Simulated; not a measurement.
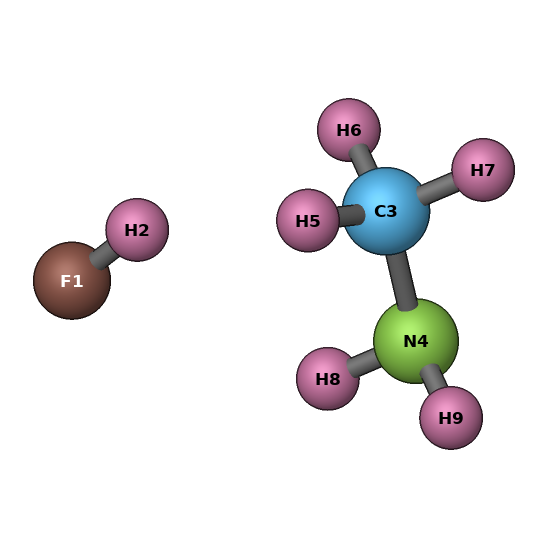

The questions are on Mulliken charges. The computed structure is the end point of a PBE0-D4/def2-TZVP optimisation. Level of theory: RKS PBE0-D4/def2-TZVP.

Q: Which atom carries the highest charge (most positive or least negative)?

A: H2 (0.40 e).

Q: And the lowest?

A: N4 (−0.50 e).

Give the Mulliken charges atom by atom.

```json
{"atom": "F1", "value (e)": "−0.39"}
{"atom": "H2", "value (e)": "0.40"}
{"atom": "C3", "value (e)": "−0.34"}
{"atom": "N4", "value (e)": "−0.50"}
{"atom": "H5", "value (e)": "0.09"}
{"atom": "H6", "value (e)": "0.15"}
{"atom": "H7", "value (e)": "0.14"}
{"atom": "H8", "value (e)": "0.23"}
{"atom": "H9", "value (e)": "0.22"}
```

Mulliken values depend strongly on the basis set and can even reverse the polarity of a bond.

Cost: the PBE0-D4/def2-TZVP vibrational analysis behind this (9 atoms in its input) took 45 s of wall time on 4 threads (processor not recorded). The program was a development build.
